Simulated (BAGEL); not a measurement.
**Be2N2H6 ((HBe-mu-NH2)2): B3LYP/cc-pVDZ (density fitting with qzvpp-jkfit)**

What is the energy change on altering one bond length of Be2N2H6 ((HBe-mu-NH2)2) at B3LYP/cc-pVDZ (density fitting with qzvpp-jkfit)? 

The calculation is run with BAGEL 1.2.2.

1 further run of the same task is left out (set aside as unsound or not needed). Runs told in other sessions of the task aren't counted.

## Step 1: The molecule

Be2N2H6 has 10 atoms, charge 0, and is taken as a singlet. The shape comes from GFN2-xTB, which is rough for such elements, and wasn't checked as a minimum.

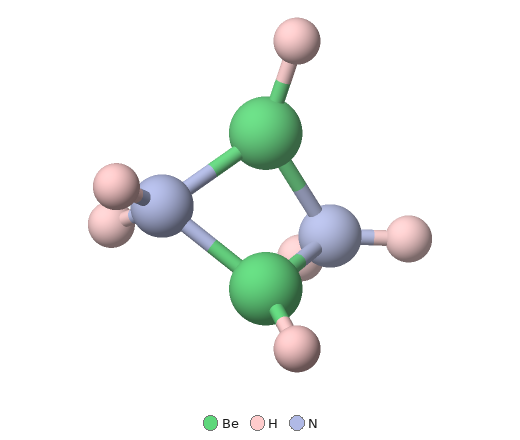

The structure, seen from a chosen angle (beryllium green, hydrogen pink, nitrogen light blue).

## Step 2: A single-point energy at B3LYP/cc-pVDZ (density fitting with qzvpp-jkfit)

dft.json reads:

```json
{ "bagel" : [

{
  "title" : "molecule",
  "basis" : "cc-pvdz.json",
  "df_basis" : "qzvpp-jkfit",
  "angstrom" : true,
  "geometry" : [
    { "atom" : "Be", "xyz" : [       0.584630,       0.812780,      -0.389140 ] },
    { "atom" : "H", "xyz" : [       1.133520,       1.978690,      -0.384310 ] },
    { "atom" : "N", "xyz" : [       1.034230,      -0.649480,       0.353710 ] },
    { "atom" : "Be", "xyz" : [      -0.604830,      -0.457300,       0.760260 ] },
    { "atom" : "H", "xyz" : [      -1.220060,      -0.534600,       1.889720 ] },
    { "atom" : "N", "xyz" : [      -1.013580,       0.320630,      -0.695030 ] },
    { "atom" : "H", "xyz" : [       1.776570,      -0.729660,       1.036090 ] },
    { "atom" : "H", "xyz" : [       1.202220,      -1.398910,      -0.304940 ] },
    { "atom" : "H", "xyz" : [      -1.787770,       0.965360,      -0.783780 ] },
    { "atom" : "H", "xyz" : [      -1.104930,      -0.307510,      -1.482590 ] }
  ]
},

{
  "title" : "ks",
  "xc_func" : "b3lyp"
},

{
  "title" : "print",
  "file" : "orbitals.molden",
  "orbitals" : true
}

]}
```

The basis set cc-pVDZ is read from a file made from the Basis Set Exchange's data (not shown).

Command:

```console
$ BAGEL_NUM_THREADS=1 BAGEL dft.json > dft.out
```

What it wrote:

```text
* using 1 threads per process

  ===============================================================
  ===============================================================

  *** Geometry ***

  { "atom" : "Be", "xyz" : [      1.104791,      1.535932,     -0.735368 ] },
  { "atom" : "H", "xyz" : [      2.142042,      3.739182,     -0.726241 ] },
  { "atom" : "N", "xyz" : [      1.954411,     -1.227339,      0.668415 ] },
  { "atom" : "Be", "xyz" : [     -1.142963,     -0.864172,      1.436683 ] },
  { "atom" : "H", "xyz" : [     -2.305579,     -1.010248,      3.571053 ] },
  { "atom" : "N", "xyz" : [     -1.915389,      0.605903,     -1.313416 ] },
  { "atom" : "H", "xyz" : [      3.357231,     -1.378858,      1.957926 ] },
  { "atom" : "H", "xyz" : [      2.271867,     -2.643557,     -0.576253 ] },
  { "atom" : "H", "xyz" : [     -3.378396,      1.824266,     -1.481130 ] },
  { "atom" : "H", "xyz" : [     -2.088015,     -0.581110,     -2.801689 ] },

  Number of auxiliary basis functions:      364

  Since a DF basis is specified, we compute 2- and 3-index integrals:
    o Being stored without compression. Storage requirement is 0.022 GB

  Number of basis functions:       86
  Number of electrons      :       28

    * METHOD: MOLECULE                             0.15

  *** Kohn-Sham DFT ***

    * Removing 20467 points whose weight is below 1.00e-10
    * Grid points: 128593

  === Nuclear Repulsion ===
    88.6172190661

       - DIIS with orbital gradients will be used.

  === KS iteration (b3lyp / cc-pvdz.json) ===
      0       -120.36437892          0.09449173           0.32
      1       -114.70207723          0.13205827           0.31
      2       -125.41343800          0.10445056           0.32
      3       -142.03200457          0.03239898           0.32
      4       -142.64683007          0.01523853           0.32
      5       -142.68755489          0.01113947           0.31
      6       -142.69708389          0.00999827           0.31
      7       -142.73035271          0.00486070           0.32
      8       -142.74161154          0.00043261           0.31
      9       -142.74164582          0.00027864           0.32
     10       -142.74168169          0.00002668           0.32
     11       -142.74168193          0.00000375           0.32
     12       -142.74168194          0.00000170           0.32
     13       -142.74168194          0.00000033           0.32
     14       -142.74168194          0.00000008           0.32
     15       -142.74168194          0.00000002           0.31
     16       -142.74168194          0.00000000           0.31
    * SCF iteration converged.

    * Permanent dipole moment:
           (   -0.058249,     0.978150,     1.021926) a.u.

    * METHOD: KS                                   6.19

    * METHOD: PRINT                                0.02

  ===============================================================
```

Run time: 6.6 s. Hardware: 1 thread of Arm Neoverse V1, shared host; peak memory 0.48 GiB.

## Step 3: The distorted shape at the same level

calc.json reads:

```json
{ "bagel" : [

{
  "title" : "molecule",
  "basis" : "cc-pvdz.json",
  "df_basis" : "qzvpp-jkfit",
  "angstrom" : "true",
  "geometry" : [
    { "atom" : "Be", "xyz" : [       0.145514,      -0.119956,      -0.393004 ] },
    { "atom" : "H", "xyz" : [       1.133520,       1.978690,      -0.384310 ] },
    { "atom" : "N", "xyz" : [       0.595114,      -1.582216,       0.349846 ] },
    { "atom" : "Be", "xyz" : [      -1.043946,      -1.390036,       0.756396 ] },
    { "atom" : "H", "xyz" : [      -1.659176,      -1.467336,       1.885856 ] },
    { "atom" : "N", "xyz" : [      -1.452696,      -0.612106,      -0.698894 ] },
    { "atom" : "H", "xyz" : [       1.337454,      -1.662396,       1.032226 ] },
    { "atom" : "H", "xyz" : [       0.763104,      -2.331646,      -0.308804 ] },
    { "atom" : "H", "xyz" : [      -2.226886,       0.032624,      -0.787644 ] },
    { "atom" : "H", "xyz" : [      -1.544046,      -1.240246,      -1.486454 ] }
  ]
},

{ "title" : "ks", "xc_func" : "b3lyp" },

{ "title" : "print", "file" : "orbitals.molden", "orbitals" : "true" }

]}
```

The basis set cc-pVDZ is read from a file made from the Basis Set Exchange's data (not shown).

Command:

```console
$ BAGEL_NUM_THREADS=1 BAGEL calc.json > calc.out
```

What it wrote:

```text
* using 1 threads per process

  ===============================================================
  ===============================================================

  *** Geometry ***

  { "atom" : "Be", "xyz" : [      0.274982,     -0.226684,     -0.742670 ] },
  { "atom" : "H", "xyz" : [      2.142042,      3.739182,     -0.726241 ] },
  { "atom" : "N", "xyz" : [      1.124602,     -2.989955,      0.661113 ] },
  { "atom" : "Be", "xyz" : [     -1.972772,     -2.626787,      1.429381 ] },
  { "atom" : "H", "xyz" : [     -3.135388,     -2.772863,      3.563751 ] },
  { "atom" : "N", "xyz" : [     -2.745198,     -1.156713,     -1.320718 ] },
  { "atom" : "H", "xyz" : [      2.527422,     -3.141473,      1.950624 ] },
  { "atom" : "H", "xyz" : [      1.442058,     -4.406172,     -0.583555 ] },
  { "atom" : "H", "xyz" : [     -4.208205,      0.061650,     -1.488431 ] },
  { "atom" : "H", "xyz" : [     -2.917824,     -2.343725,     -2.808991 ] },

  Number of auxiliary basis functions:      364

  Since a DF basis is specified, we compute 2- and 3-index integrals:
    o Being stored without compression. Storage requirement is 0.022 GB

  Number of basis functions:       86
  Number of electrons      :       28

    * METHOD: MOLECULE                             0.15

  *** Kohn-Sham DFT ***

    * Removing 19705 points whose weight is below 1.00e-10
    * Grid points: 129355

  === Nuclear Repulsion ===
    86.8786770809

       - DIIS with orbital gradients will be used.

  === KS iteration (b3lyp / cc-pvdz.json) ===
      0       -120.41038207          0.09436817           0.34
      1       -114.11930100          0.12828290           0.33
      2       -125.50327166          0.10435387           0.33
      3       -141.26898612          0.02875847           0.33
      4       -141.37673318          0.03950148           0.33
      5       -142.59372275          0.00949380           0.33
      6       -142.65563131          0.00382259           0.33
      7       -142.66108571          0.00193072           0.33
      8       -142.66024551          0.00247942           0.33
      9       -142.66402564          0.00015246           0.33
     10       -142.66403745          0.00003650           0.33
     11       -142.66403793          0.00001094           0.32
     12       -142.66403797          0.00000708           0.33
     13       -142.66403799          0.00000078           0.32
     14       -142.66403799          0.00000050           0.32
     15       -142.66403799          0.00000009           0.32
     16       -142.66403799          0.00000003           0.32
     17       -142.66403799          0.00000001           0.32
     18       -142.66403799          0.00000001           0.32
    * SCF iteration converged.

    * Permanent dipole moment:
           (    0.408985,     1.873911,     0.936818) a.u.

    * METHOD: KS                                   7.05

    * METHOD: PRINT                                0.02

  ===============================================================
```

Wall time 7.5 s (1 thread of Arm Neoverse V1, shared host); peak memory 0.49 GiB.

## Step 4: Results

Level: B3LYP/cc-pVDZ (density fitting with qzvpp-jkfit).

| quantity | value |
| --- | --- |
| first shape: total energy | -142.74168 Eh |
| first shape: dipole moment | 3.60 D |
| first shape: HOMO energy | -7.12 eV |
| first shape: LUMO energy | -0.62 eV |
| first shape: HOMO–LUMO gap | 6.49 eV |
| distorted shape: total energy | -142.66404 Eh |
| distorted shape: dipole moment | 5.43 D |
| distorted shape: HOMO energy | -5.56 eV |
| distorted shape: LUMO energy | -1.15 eV |
| distorted shape: HOMO–LUMO gap | 4.41 eV |
| energy change with the Be1–H2 bond stretched from 1.289 to 2.320 Å | 2.113 eV |

**Reading.** With the Be1–H2 bond stretched from 1.289 to 2.320 Å the energy rises by 2.11 eV (49 kcal/mol). The first shape isn't relaxed at this level, so the change isn't measured from a minimum. A restricted reference can't describe the breaking bond well at this length.
